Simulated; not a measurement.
# ScCl3 monolayer in a perpendicular field, part 4 of 4

Aim: how the ScCl3 monolayer screens a field along its normal, and what the field does to its bands. A positive field points along +c.

Plane-wave DFT, PBE-D3(BJ), built-in PAW (the session's first sound run).

So far. Step 13 (Same geometry, cutoff 420 eV, functional LDA (run 2)): The dipole is -0.0780 e·Å. Step 14 (Response at this level): The induced dipole is that of a conductor 4.02 Å thick.

### Step 15. Same geometry, cutoff 420 eV, functional PBE

This step: plane-wave DFT, PBE, built-in PAW.

The geometry is kept and the functional is PBE; other changes against the main runs: SCF threshold 1.0e-10 → 1.0e-09 eV, k-mesh 12×12×1 → 6×6×1 and no dispersion term, which doesn't act on the electrons.

Contents of input.yaml:

```yaml
crystal:
  lattice:
    - [6.3704090283, 0.0, 0.0]
    - [-3.1852045142, 5.516936051, 0.0]
    - [0.0, 0.0, 20.8464480067]
  atoms:
    - { symbol: Cl, position: [0.6411926181, 0.0, 0.4317282252] }
    - { symbol: Cl, position: [0.0, 0.6411926181, 0.4317282252] }
    - { symbol: Cl, position: [0.3588073819, 0.3588073819, 0.4317282252] }
    - { symbol: Sc, position: [0.3333333333, 0.6666666667, 0.5] }
    - { symbol: Sc, position: [0.6666666667, 0.3333333333, 0.5] }
    - { symbol: Cl, position: [0.3588073819, 0.0, 0.5682717748] }
    - { symbol: Cl, position: [0.0, 0.3588073819, 0.5682717748] }
    - { symbol: Cl, position: [0.6411926181, 0.6411926181, 0.5682717748] }
kpoints:
  mp_grid: { grid: [6, 6, 1] }
hamiltonian:
  xc: pbe
scf:
  occupations: { method: fermi_dirac, width: 0.05 }
  convergence: { dr2_threshold: 1.0e-09 }
efield:
  axis: 3
  dipole_correction: true
  ramp_position: 0.9386
  ramp_width: 0.1228
  amplitude: 0.1
output:
  write_potential: true
  write_density: true
  volumetric_format: npy
```

Started as:

```console
$ dft run input.yaml --threads 4 --pin off --max-ram 12288MiB --backend cpu --events-out ev --progress --plain --runs-dir out
```

Numbers of over 12 decimals in the logs are rounded to 6 here.

The program printed:

```text
[...]
Crystal: 8 atoms, lattice volume = 732.651 Å³
Basis set: ecut = 420 eV, 14385 PW (Γ)
Bands: 40, of which v1, the nominal top of the filled ones, is band 32 counted from 1 (31 counted from 0)
Symmetry: 6 space group operations
k-points: 7 of 36 (time reversal used)
[...]
k-point 0: bands = [... 28 lower, -5.5408, -5.5408, -5.3711, -5.3711, -1.1793, -1.1793, -1.1562, -1.1047, ... 4 higher]
  k-point 1: bands = [... 28 lower, -5.6289, -5.5623, -5.5106, -5.4143, -1.2906, -1.2417, -1.1652, -0.9585, ... 4 higher]
  k-point 2: bands = [... 28 lower, -5.8253, -5.6247, -5.4780, -5.4176, -1.4176, -1.3870, -1.1350, -1.0056, ... 4 higher]
  k-point 6: bands = [... 28 lower, -5.7806, -5.6735, -5.5185, -5.5185, -1.4912, -1.4912, -1.2113, -0.9867, ... 4 higher]
[key lines of the parts left out:]
SCF converged after 11 iterations
Free energy (F): -10765.679914 eV
Fermi energy:    -3.444285 eV
Dipole field:    D = 0.019120 V/Å  (p = 0.077416 e·Å, saw-weighted, corrected)
```

It took 5.1 s on 4 threads of Intel Xeon Platinum 8375C at 2.90GHz (Ice Lake), shared host; peak memory 1.1 GiB; 19 s of CPU time.

The dipole is 0.0774 e·Å.

### Step 16. Same geometry, cutoff 420 eV, functional PBE (run 2)

The same run in the opposite field.

input.yaml: that of step 15 with these lines changed.

```diff
@@ -26,3 +26,3 @@
   ramp_width: 0.1228
-  amplitude: 0.1
+  amplitude: -0.1
 output:
```

The program printed:

```text
[...]
Crystal: 8 atoms, lattice volume = 732.651 Å³
Basis set: ecut = 420 eV, 14385 PW (Γ)
Bands: 40, of which v1, the nominal top of the filled ones, is band 32 counted from 1 (31 counted from 0)
Symmetry: 6 space group operations
k-points: 7 of 36 (time reversal used)
[...]
k-point 0: bands = [... 28 lower, -5.5408, -5.5408, -5.3711, -5.3711, -1.1793, -1.1793, -1.1562, -1.1047, ... 4 higher]
  k-point 1: bands = [... 28 lower, -5.6289, -5.5623, -5.5106, -5.4143, -1.2906, -1.2417, -1.1652, -0.9585, ... 4 higher]
  k-point 2: bands = [... 28 lower, -5.8253, -5.6247, -5.4780, -5.4176, -1.4176, -1.3870, -1.1350, -1.0056, ... 4 higher]
  k-point 6: bands = [... 28 lower, -5.7806, -5.6735, -5.5185, -5.5185, -1.4912, -1.4912, -1.2113, -0.9867, ... 4 higher]
[key lines of the parts left out:]
SCF converged after 11 iterations
Free energy (F): -10765.679914 eV
Fermi energy:    -3.444285 eV
Dipole field:    D = -0.019120 V/Å  (p = -0.077415 e·Å, saw-weighted, corrected)
```

It took 4.8 s on 4 threads; peak memory 1.1 GiB; 18 s of CPU time.

The dipole is -0.0774 e·Å.

### Step 17. Response at this level

This step: plane-wave DFT, PBE, built-in PAW; response to a field along the normal, atoms held.

The induced dipole is that of a conductor 3.99 Å thick.

### Step 18. Same geometry, cutoff 500 eV, functional r2SCAN

This step: plane-wave DFT, r2SCAN, built-in PAW.

The geometry is kept and the functional is r2SCAN; other changes against the main runs: SCF threshold 1.0e-10 → 1.0e-09 eV, cutoff 420 → 500, k-mesh 12×12×1 → 6×6×1 and no dispersion term, which doesn't act on the electrons.

input.yaml: that of step 16 with these lines changed.

```diff
@@ -17,3 +17,3 @@
 hamiltonian:
-  xc: pbe
+  xc: r2scan
 scf:
@@ -26,3 +26,3 @@
   ramp_width: 0.1228
-  amplitude: -0.1
+  amplitude: 0.1
 output:
```

The program printed:

```text
[...]
Crystal: 8 atoms, lattice volume = 732.651 Å³
Basis set: ecut = 500 eV, 18635 PW (Γ), exchange–correlation on 192×192×640 points (64 copies of the dense FFT grid, shifted against one another)
Bands: 40, of which v1, the nominal top of the filled ones, is band 32 counted from 1 (31 counted from 0)
Symmetry: 6 space group operations
k-points: 7 of 36 (time reversal used)
[...]
k-point 0: bands = [... 28 lower, -5.9315, -5.9315, -5.7684, -5.7684, -1.1124, -1.1124, -1.0806, -1.0262, ... 4 higher]
  k-point 1: bands = [... 28 lower, -6.0249, -5.9527, -5.9005, -5.8101, -1.2235, -1.1717, -1.0990, -0.8813, ... 4 higher]
  k-point 2: bands = [... 28 lower, -6.2273, -6.0134, -5.8678, -5.8086, -1.3548, -1.3187, -1.0696, -0.9353, ... 4 higher]
  k-point 6: bands = [... 28 lower, -6.1744, -6.0633, -5.9062, -5.9062, -1.4297, -1.4297, -1.1429, -0.9138, ... 4 higher]
[key lines of the parts left out:]
SCF converged after 9 iterations
Free energy (F): -10801.801834 eV
Fermi energy:    -3.608321 eV
Dipole field:    D = 0.018751 V/Å  (p = 0.075920 e·Å, saw-weighted, corrected)
```

Wall time 11 s (4 threads); peak memory 2.3 GiB; 43 s of CPU time.

The dipole is 0.0759 e·Å.

### Step 19. Same geometry, cutoff 500 eV, functional r2SCAN (run 2)

The same run in the opposite field.

input.yaml: that of step 18 with these lines changed.

```diff
@@ -26,3 +26,3 @@
   ramp_width: 0.1228
-  amplitude: 0.1
+  amplitude: -0.1
 output:
```

The program printed:

```text
[...]
Crystal: 8 atoms, lattice volume = 732.651 Å³
Basis set: ecut = 500 eV, 18635 PW (Γ), exchange–correlation on 192×192×640 points (64 copies of the dense FFT grid, shifted against one another)
Bands: 40, of which v1, the nominal top of the filled ones, is band 32 counted from 1 (31 counted from 0)
Symmetry: 6 space group operations
k-points: 7 of 36 (time reversal used)
[...]
k-point 0: bands = [... 28 lower, -5.9315, -5.9315, -5.7684, -5.7684, -1.1124, -1.1124, -1.0806, -1.0262, ... 4 higher]
  k-point 1: bands = [... 28 lower, -6.0249, -5.9527, -5.9005, -5.8101, -1.2235, -1.1717, -1.0990, -0.8813, ... 4 higher]
  k-point 2: bands = [... 28 lower, -6.2273, -6.0134, -5.8678, -5.8086, -1.3548, -1.3187, -1.0696, -0.9353, ... 4 higher]
  k-point 6: bands = [... 28 lower, -6.1744, -6.0633, -5.9062, -5.9062, -1.4297, -1.4297, -1.1429, -0.9138, ... 4 higher]
[key lines of the parts left out:]
SCF converged after 9 iterations
Free energy (F): -10801.801834 eV
Fermi energy:    -3.608321 eV
Dipole field:    D = -0.018751 V/Å  (p = -0.075920 e·Å, saw-weighted, corrected)
```

Elapsed: 11 s, on 4 threads; peak memory 2.3 GiB; 43 s of CPU time.

The dipole is -0.0759 e·Å.

### Step 20. Response at this level

This step: plane-wave DFT, r2SCAN, built-in PAW; response to a field along the normal, atoms held.

The induced dipole is that of a conductor 3.91 Å thick.

### Step 21. Same geometry, cutoff 420 eV, functional HSE06

This step: plane-wave DFT, HSE06, built-in PAW.

The geometry is kept and the functional is HSE06; other changes against the main runs: SCF threshold 1.0e-10 → 1.0e-09 eV, k-mesh 12×12×1 → 6×6×1 and no dispersion term, which doesn't act on the electrons.

input.yaml: that of step 19 with these lines changed.

```diff
@@ -17,3 +17,3 @@
 hamiltonian:
-  xc: r2scan
+  xc: hse06
 scf:
@@ -26,3 +26,3 @@
   ramp_width: 0.1228
-  amplitude: -0.1
+  amplitude: 0.1
 output:
```

The program printed:

```text
[...]
Crystal: 8 atoms, lattice volume = 732.651 Å³
Basis set: ecut = 420 eV, 14385 PW (Γ)
Bands: 40, of which v1, the nominal top of the filled ones, is band 32 counted from 1 (31 counted from 0)
Symmetry: 6 space group operations
k-points: 7 of 36 (time reversal used)
[...]
k-point 1: bands = [... 28 lower, -6.6026, -6.5446, -6.4883, -6.3710, -0.6438, -0.6122, -0.5120, -0.2612]
  k-point 2: bands = [... 28 lower, -6.8114, -6.6210, -6.4542, -6.3843, -0.8257, -0.7561, -0.4993, -0.3209]
  k-point 6: bands = [... 28 lower, -6.7694, -6.6707, -6.4973, -6.4973, -0.9077, -0.9077, -0.6034, -0.2538]
  guard bands above this table: 4 of the run's 40 bands. The solve was not asked for them (output.publish_guard_bands: true or output.eigenvalues: true publishes all)
[key lines of the parts left out:]
Free energy (F): -10770.941301 eV
Fermi energy:    -3.632378 eV
Dipole field:    D = 0.018521 V/Å  (p = 0.074991 e·Å, saw-weighted, corrected)
```

Elapsed: 3.6 min, on 4 threads; peak memory 9.6 GiB; 14 min of CPU time.

The dipole is 0.0750 e·Å.

### Step 22. Same geometry, cutoff 420 eV, functional HSE06 (run 2)

The same run in the opposite field.

input.yaml: that of step 21 with these lines changed.

```diff
@@ -26,3 +26,3 @@
   ramp_width: 0.1228
-  amplitude: 0.1
+  amplitude: -0.1
 output:
```

The program printed:

```text
[...]
Crystal: 8 atoms, lattice volume = 732.651 Å³
Basis set: ecut = 420 eV, 14385 PW (Γ)
Bands: 40, of which v1, the nominal top of the filled ones, is band 32 counted from 1 (31 counted from 0)
Symmetry: 6 space group operations
k-points: 7 of 36 (time reversal used)
[...]
--- Band table (eV; the first three rows and the last of 7) ---
  k-point 0: bands = [... 28 lower, -6.5322, -6.5322, -6.3226, -6.3226, -0.5175, -0.5175, -0.5037, -0.4021]
  k-point 1: bands = [... 28 lower, -6.6026, -6.5446, -6.4883, -6.3710, -0.6438, -0.6122, -0.5120, -0.2612]
  k-point 2: bands = [... 28 lower, -6.8114, -6.6210, -6.4542, -6.3843, -0.8257, -0.7561, -0.4993, -0.3209]
  k-point 6: bands = [... 28 lower, -6.7694, -6.6707, -6.4973, -6.4973, -0.9077, -0.9077, -0.6034, -0.2538]
[...]
[key lines of the parts left out:]
Free energy (F): -10770.941301 eV
Fermi energy:    -3.632378 eV
Dipole field:    D = -0.018521 V/Å  (p = -0.074991 e·Å, saw-weighted, corrected)
```

Run time: 3.8 min. Hardware: 4 threads; peak memory 9.6 GiB.

The dipole is -0.0750 e·Å.

### Step 23. Comparing the runs

Times are for 4 threads of Intel Xeon Platinum 8375C at 2.90GHz (Ice Lake), shared host. The series side by side:

| no. | functional | field | dipole along the normal (e·Å) | time | memory (GiB) |
| --- | --- | --- | --- | --- | --- |
| 1 | lda | 0.1 V/Å | 0.07802 | 4.7 s | 1.1 |
| 2 | lda | -0.1 V/Å | -0.07802 | 5.1 s | 1.0 |
| 3 | pbe | 0.1 V/Å | 0.07742 | 5.1 s | 1.1 |
| 4 | pbe | -0.1 V/Å | -0.07742 | 4.8 s | 1.1 |
| 5 | r2scan | 0.1 V/Å | 0.07592 | 11 s | 2.3 |
| 6 | r2scan | -0.1 V/Å | -0.07592 | 11 s | 2.3 |
| 7 | hse06 | 0.1 V/Å | 0.07499 | 3.6 min | 9.6 |
| 8 | hse06 | -0.1 V/Å | -0.07499 | 3.8 min | 9.6 |

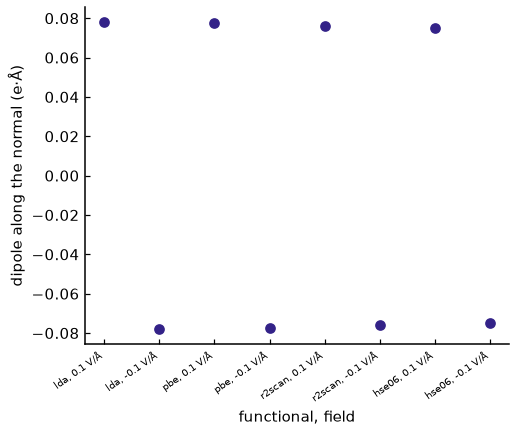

The series as plots.

### Step 24. Response at this level

This step: plane-wave DFT, HSE06, built-in PAW; response to a field along the normal, atoms held.

The induced dipole is that of a conductor 3.86 Å thick.

### Step 25. Varying the input

This step: plane-wave DFT, PBE-D3(BJ), built-in PAW.

An input spoilt on purpose, to show how the run answers: it repeats the earlier run at 0.1 V/Å with efield.ramp_width from 0.1228 to 0.9, and scf.max_iter set to 50.

input.yaml: that of step 22 with these lines changed.

```diff
@@ -15,8 +15,13 @@
 kpoints:
-  mp_grid: { grid: [6, 6, 1] }
+  mp_grid: { grid: [12, 12, 1] }
+  band_path:
+    path: [[0, 0, 0], [0.5, 0, 0], [0.33333333, 0.33333333, 0], [0, 0, 0]]
+    npoints: 16
 hamiltonian:
-  xc: hse06
+  xc: pbe
+  dispersion: d3bj
 scf:
   occupations: { method: fermi_dirac, width: 0.05 }
-  convergence: { dr2_threshold: 1.0e-09 }
+  convergence: { dr2_threshold: 1.0e-10 }
+  max_iter: 50
 efield:
@@ -25,4 +30,4 @@
   ramp_position: 0.9386
-  ramp_width: 0.1228
-  amplitude: -0.1
+  ramp_width: 0.9
+  amplitude: 0.1
 output:
```

The program printed:

```text
Engine: dft, x86_64-unknown-linux-gnu
Pseudopotentials: kind: paw
Pseudopotential: Cl, paw, valence charge 7, recommended cutoff 420 eV (normal), Cl.paw
Pseudopotential: Sc, paw, valence charge 11, recommended cutoff 420 eV (normal), Sc.paw
Functional definition: PBE
  parameter kappa = 0.804
  parameter beta = 0.066725
  exchange = pbe_x(kappa = kappa, mu = beta*pi^2/3)
  correlation = pbe_c(beta = beta)
Crystal: 8 atoms, lattice volume = 732.651 Å³
Basis set: ecut = 420 eV, 14385 PW (Γ)
Bands: 40, of which v1, the nominal top of the filled ones, is band 32 counted from 1 (31 counted from 0)
Symmetry: 6 space group operations
k-points: 19 of 144 (time reversal used)
Non-local potential: Cl, projectors of the file, l = 0: 2, l = 1: 2, l = 2: 2
Non-local potential: Sc, projectors of the file, l = 0: 3, l = 1: 2, l = 2: 3, l = 3: 1
PAW form: soft (Blöchl's): semilocal exchange-correlation on the pseudo side does not see the compensation charge
PAW one-centre angular grid: Cl, 110 points (default); XC on 64 Gauss nodes
PAW one-centre angular grid: Sc, 590 points (default); XC on 64 Gauss nodes
Initial density: superposition of atomic densities (neutral atoms: chi_scale 0, normalization atom, screened)
Initial wavefunctions: pseudopotential atomic-orbital guess
Functional: x = pbe(κ = 0.804, μ = 0.219515), c = pbe(β = 0.066725)
Error: efield: ion 0 (Cl) at fractional coordinate 0.4317 along the field axis lies inside the sawtooth ramp with 2 of the planes that the density is read on at each end, [0.9247, 0.8525] — the ramp must sit in vacuum (an ion there feels the fictitious reversed slope); set or move the ramp (efield.ramp_position / ramp_width) or move the geometry
```

Run time: 0.56 s. Hardware: 4 threads; peak memory 0.73 GiB.

The input was rejected at the start.

The program's message: “Error: efield: ion 0 (Cl) at fractional coordinate 0.4317 along the field axis lies inside the sawtooth ramp with 2 of the planes that the density is read on at each end, [0.9247, 0.8525] — the ramp m …”

The fault put into the input: a ramp so wide that it reaches the atoms.

### Step 26. A changed input: basis.ecutwfc = "550 eV"

Another changed input: it repeats the earlier run at 0.1 V/Å with basis.ecutwfc to 550 eV.

input.yaml: that of step 25 with these lines changed.

```diff
@@ -25,3 +25,2 @@
   convergence: { dr2_threshold: 1.0e-10 }
-  max_iter: 50
 efield:
@@ -30,3 +29,3 @@
   ramp_position: 0.9386
-  ramp_width: 0.9
+  ramp_width: 0.1228
   amplitude: 0.1
@@ -36 +35,3 @@
   volumetric_format: npy
+basis:
+  ecutwfc: "550 eV"
```

The program printed:

```text
[...]
Crystal: 8 atoms, lattice volume = 732.651 Å³
Basis set: ecut = 550 eV, 21427 PW (Γ)
Bands: 40, of which v1, the nominal top of the filled ones, is band 32 counted from 1 (31 counted from 0)
Symmetry: 6 space group operations
k-points: 19 of 144 (time reversal used)
[...]
SCF iter   1: F=—  HF=-10768.162341 eV  |F-HF|=—  |Δ(HF+E_count)|=         —  Δρ=2.00e-2  dr2=4.48e0  ethr=3.10e-3  p=0.090 e·Å  D=2.22e-2 V/Å  ΔV_dip=-0.46 eV  dr2_dipole=3.13e-4  V_vac-E_F(+/−)=7.44/6.13 eV  ⟨swp⟩=6.8  Hψ=3369  notcnv=0
[...]
SCF iter  11: F=-10766.904384 eV  HF=-10766.904384 eV  |F-HF|=1.27e-10  |Δ(HF+E_count)|=   1.48e-9  Δρ=8.91e-8  dr2=5.72e-11  ethr=1.00e-12  p=0.077 e·Å  D=1.91e-2 V/Å  ΔV_dip=-0.40 eV  dr2_dipole=5.63e-15  V_vac-E_F(+/−)=6.89/5.52 eV  ⟨swp⟩=11.6  Hψ=2403  notcnv=0
SCF 1 converged in 11 iterations: F = -10766.904384 eV  dr2 = 5.72e-11
[...]
SCF converged after 11 iterations
Free energy (F): -10766.904384 eV
[...]
Internal energy: -10766.904384 eV  (E = F + TS)
E sigma→0 (E₀):  -10766.904384 eV
Fermi energy:    -3.445306 eV
Dipole field:    D = 0.019121 V/Å  (p = 0.077417 e·Å, saw-weighted, corrected)
Work function:   not extracted (applied field tilts the vacuum); planar V_es + V_field profile in the machine report
[...]
--- Band table (eV; the first three rows and the last of 19) ---
  k-point 0: bands = [... 28 lower, -5.5408, -5.5408, -5.3711, -5.3711, -1.1794, -1.1794, -1.1562, -1.1047, ... 4 higher]
  k-point 1: bands = [... 28 lower, -5.5525, -5.5333, -5.4331, -5.3848, -1.2268, -1.1800, -1.1756, -1.0470, ... 4 higher]
  k-point 2: bands = [... 28 lower, -5.6289, -5.5623, -5.5106, -5.4143, -1.2907, -1.2417, -1.1652, -0.9585, ... 4 higher]
  k-point 18: bands = [... 28 lower, -5.7806, -5.6735, -5.5185, -5.5185, -1.4913, -1.4913, -1.2113, -0.9868, ... 4 higher]
```

It took 32 s on 4 threads; peak memory 2 GiB.

This step gave:

- gap on the k-mesh: 3.865 eV
- dipole along the normal: 0.07742 e·Å
- gap along the path: 3.865 eV
- smallest direct gap along the path: 3.865 eV
- gap, the smaller of path and mesh: 3.865 eV

The electronic bands at the labelled points (eV, zero at the Fermi level of the run, which the smearing sets inside the gap):

| point | band 29 | band 30 | band 31 | band 32 | band 33 | band 34 | band 35 | band 36 |
| --- | --- | --- | --- | --- | --- | --- | --- | --- |
| Γ | -2.10 | -2.10 | -1.93 | -1.93 | 2.27 | 2.27 | 2.29 | 2.34 |
| M | -2.31 | -2.20 | -2.05 | -1.92 | 1.94 | 2.01 | 2.33 | 2.40 |
| K | -2.34 | -2.23 | -2.07 | -2.07 | 1.95 | 1.95 | 2.23 | 2.46 |
| Γ | -2.10 | -2.10 | -1.93 | -1.93 | 2.27 | 2.27 | 2.29 | 2.34 |

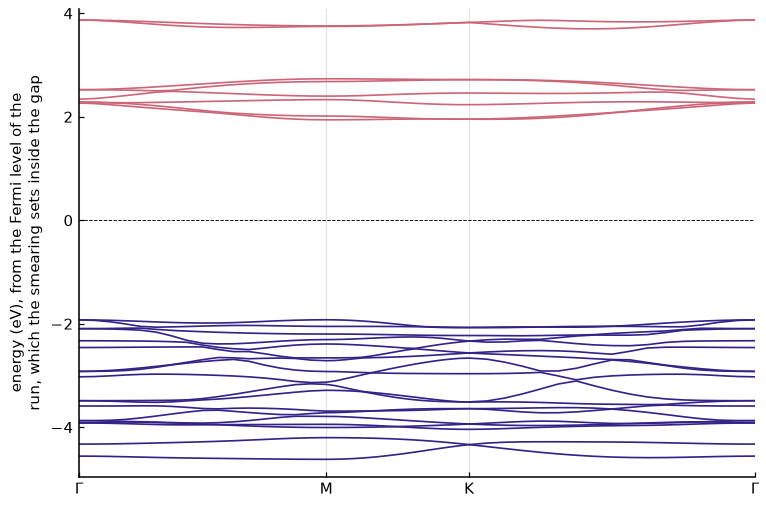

Electronic bands along the path; lines of filled and empty bands in two colours.

| quantity | this run | earlier run | difference |
| --- | --- | --- | --- |
| dipole along the normal (e·Å) | 0.07742 | 0.07742 | 1.3e-6 |
| gap along the path (eV) | 3.865 | 3.865 | -9.0e-6 |
| smallest direct gap along the path (eV) | 3.865 | 3.865 | -9.0e-6 |
| gap on the k-mesh (eV) | 3.865 | 3.865 | -9.0e-6 |

Nothing in the table moves by 0.01 in its unit (for the dipole 0.5 % and 5e-5 e·Å).

### Step 27. Summary of results

* gap without field: 3.87 eV
* ionisation energy, upper face: 8.16 eV
* electron affinity, upper face: 4.29 eV
* equivalent conductor thickness, atoms held: 3.99 Å
* equivalent conductor thickness, atoms relaxed: 4.37 Å
* equivalent conductor thickness, LDA: 4.02 Å
* equivalent conductor thickness, PBE: 3.99 Å
* equivalent conductor thickness, r2SCAN: 3.91 Å
* equivalent conductor thickness, HSE06: 3.86 Å

What this shows: The induced dipole equals that of a perfect conductor 3.99 Å thick, while the outer atoms lie 2.85 Å apart; an out-of-plane ε follows only once a thickness t is chosen, by 1 − 1/ε = 3.99 Å / t. The gap goes from 3.87 eV to 3.83 eV at 0.5 V/Å. Letting the atoms follow the field adds 0.39 Å to the equivalent conductor thickness: the ionic part of the response. Across the functionals the thickness runs from 3.86 to 4.02 Å; those runs use a coarser k-mesh, so they are to be compared with each other. Semilocal functionals give gaps that are too small, and excitons are not included.

[Logs are printed without paths, hosts, clocks, repeated set-up lines and the standing remarks that a program may print on its own settings, such as how far it seeks lower states.]

[Hosts, paths, dates, database ids (printed as entryN), source tags and the programs' standing remarks are cut or masked in the printed files.]

[Maps of the electrostatic potential energy from the program leave out the sawtooth potential of an applied field or a dipole correction, so their vacuum need not be flat; planar profiles and work functions include it.]
